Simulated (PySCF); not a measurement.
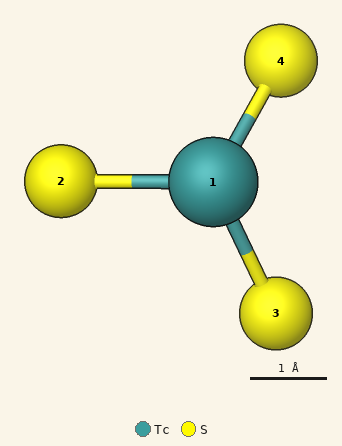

Figure 1. The structure as given in the input (ball-and-stick view, seen on its broad side; atoms are numbered from 1 in the order of the input). Sticks mark near contacts. Bond lengths as drawn: S–Tc 2.08 Å.

# Frequency calculation, with input and output: TcS$_{3}$ (charge +1)

The run: frequency calculation of TcS$_{3}$, charge +1. Method and program: RKS-based B3LYP, Tc def2-SVP with ECP28, S def2-SVP; non-relativistic Hamiltonian with a scalar-relativistic core potential; density fitting (PySCF 2.14.0).

### The input
```python
from pyscf import gto, scf, dft
mol = gto.M(atom='''
Tc     0.000000     0.367904     0.000000
S      0.000011    -0.380358     1.943091
S      1.682760    -0.380358    -0.971555
S     -1.682771    -0.380358    -0.971536''',
    basis={'Tc': 'def2-SVP', 'S': 'def2-SVP'},
    ecp={'Tc': 'def2-SVP'},
    charge=1, spin=0)
mf = dft.RKS(mol, xc='B3LYP')
mf.grids.atom_grid = (75, 302)
aux = {'Tc': 'def2-universal-JKFIT', 'S': 'def2-universal-JKFIT'}
mf = mf.density_fit(auxbasis=aux)
mf.conv_tol = 1e-09
mf.diis_space = 10
mf.max_cycle = 60
mf.verbose = 4
mf.kernel()
```

The script is an equivalent of the set-up of the self-consistent field. The run itself was carried out by a driver, which started from the orbitals of the step before it where there was one and computed the further properties.

Launched with:
```bash
OMP_NUM_THREADS=2 python axn.py task.json out
```

### What the program printed
```
init E= -1274.81473176837
  HOMO = -0.457111843632851  LUMO = -0.397007417177441  gap/eV = 1.63552
cycle= 1 E= -1274.81473176587  delta_E= 2.51e-09  |g|= 8.94e-05  |ddm|= 0.000123
  HOMO = -0.457111109868074  LUMO = -0.397015671016732  gap/eV = 1.63528
cycle= 2 E= -1274.81473171639  delta_E= 4.95e-08  |g|= 0.000409  |ddm|= 0.000527
  HOMO = -0.457111841340341  LUMO = -0.397006819752145  gap/eV = 1.63554
cycle= 3 E= -1274.81473176742  delta_E= -5.1e-08  |g|= 6.68e-05  |ddm|= 0.000414
  HOMO = -0.457111717812855  LUMO = -0.397008624556982  gap/eV = 1.63549
cycle= 4 E= -1274.81473176853  delta_E= -1.1e-09  |g|= 1.5e-06  |ddm|= 5.25e-05
  HOMO = -0.457111748525463  LUMO = -0.397008623350035  gap/eV = 1.63549
cycle= 5 E= -1274.81473176852  delta_E= 6.14e-12  |g|= 6.87e-08  |ddm|= 1.48e-06
  HOMO = -0.457111732850625  LUMO = -0.397008611720601  gap/eV = 1.63549
Extra cycle  E= -1274.81473176852  delta_E= 2.73e-12  |g|= 6.86e-08  |ddm|= 1.94e-07
converged SCF energy = -1274.81473176852
```

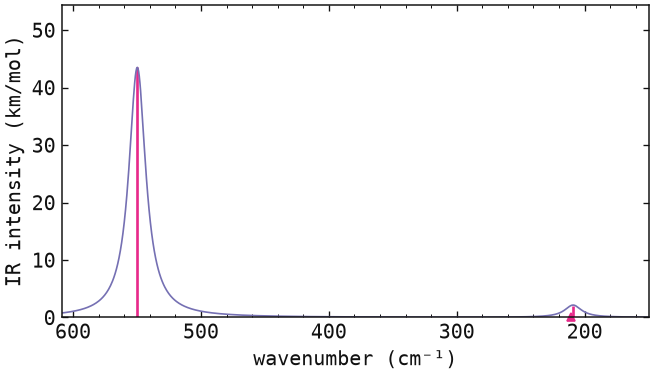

Figure 2. Harmonic infrared spectrum, unscaled: sticks (degenerate modes added up, dark ones marked on the axis) with a Lorentzian envelope of 16 cm⁻¹ full width, scaled to the tallest stick. 6 modes from 209 to 550 cm⁻¹, none imaginary. The strongest line is at 550 cm⁻¹ (44 km/mol). All modes, in cm⁻¹ (km/mol): 209 (1.0), 209 (1.0), 210 (0.1), 550 (0.1), 550 (22), 550 (22).

### Results in brief

```tsv
quantity	value
outcome	converged
total energy	−1274.814732 hartree
HOMO	−12.44 eV
LUMO	−10.80 eV
zero-point energy	0.005189 hartree
wavenumbers, lowest and highest	209 and 550 cm⁻¹
hardware	2 threads of Arm Neoverse N1, 16 GiB of memory available, shared host
wall time	42 s (CPU time 75 s)
peak memory	0.99 GiB
```

The run takes a singlet; with an open-shell metal another spin state may lie lower.
